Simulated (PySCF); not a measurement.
C5H13ClSSi

The calculation's input:

```
{"job": {"xc": "wB97X-D", "basis": "pcSseg-1", "solvent": "chloroform", "kind": "nmr", "pop": true}, "charge": 0, "multiplicity": 1}
C     -3.369499     0.344319    -1.007375
C     -2.295151     1.016857    -0.167750
C     -1.126166     0.094694     0.157620
C     -0.058634     0.784182     0.986708
S      1.304345    -0.303563     1.547174
Si     2.321027    -0.721893    -0.277130
C      3.984145    -1.431185     0.161183
Cl     2.577716     1.046528    -1.350622
H     -2.963182    -0.005890    -1.969729
H     -4.200291     1.031562    -1.227491
H     -3.790556    -0.532421    -0.489596
H     -2.737023     1.387618     0.774188
H     -1.916144     1.910865    -0.693700
H     -1.486455    -0.797991     0.696962
H     -0.681513    -0.275372    -0.783126
H      0.384679     1.633622     0.444202
H     -0.484332     1.180123     1.921924
H      1.551189    -1.618394    -1.184977
H      4.562224    -0.701317     0.746299
H      4.546981    -1.676689    -0.752157
H      3.867721    -2.348713     0.758382
```

Launched as:

```sh
OMP_NUM_THREADS=1 python ens_run.py task.json out
```

Geometry: PBE0-D3(BJ)/def2-SVP.

Level of theory: wB97X-D/pcSseg-1, SCF density, in a chloroform solvent model, non-relativistic (PySCF).

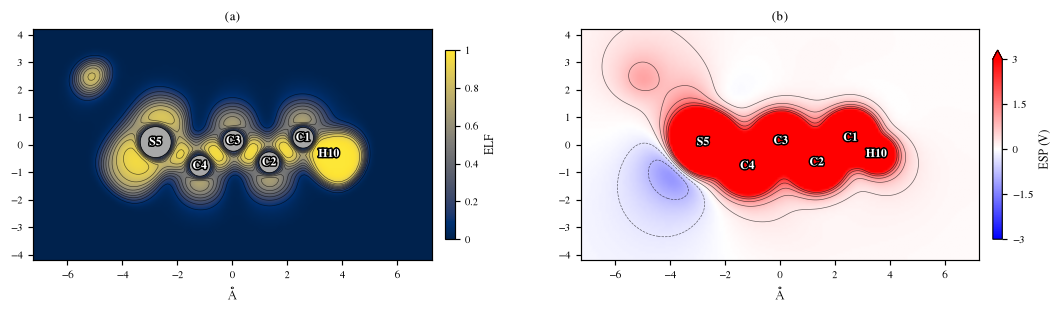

Figure 1. (a) ELF; (b) molecular electrostatic potential on the plane of atoms C1, C2 and C3. Grey discs cover the atomic cores in the ELF map.

Question: Interpret the plot.

Answer: Atoms in the plane: C, S and H. C–C (1.52 Å): the ELF peaks at about 0.95 between the atoms, as expected for a covalent bond. C–S (1.83 Å): the ELF peaks at about 0.90 between the atoms, as expected for localised, covalent bonding. C–H (1.10 Å): the ELF climbs to about 1 towards the hydrogen, as it does in any bond to H: an ordinary covalent bond to hydrogen. The ELF also peaks beside S5, away from the bonds: lone-pair regions. In this plane, outside the dense part of the molecule, the potential is most negative (−1.2 V) near S5.

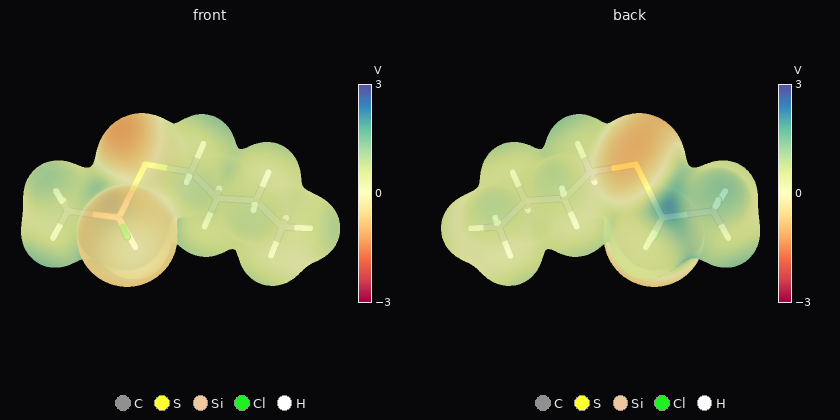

Figure 2. The molecular electrostatic potential painted on the density surface at 0.004 e/bohr³, seen from the front and from behind; the colour scale runs from red (negative) to blue (positive).

Question: Where is the surface potential most negative and most positive?

Answer: The most negative region (about −1.2 V) lies over S5, the most positive (about +2.0 V) over Si6.

The wB97X-D/pcSseg-1 NMR shielding run behind this (21 atoms in its input) took 70 s (wall time) on one thread of Arm Neoverse V1, with a peak memory of 1.3 GiB. The host was shared with other jobs, which can slow a run.
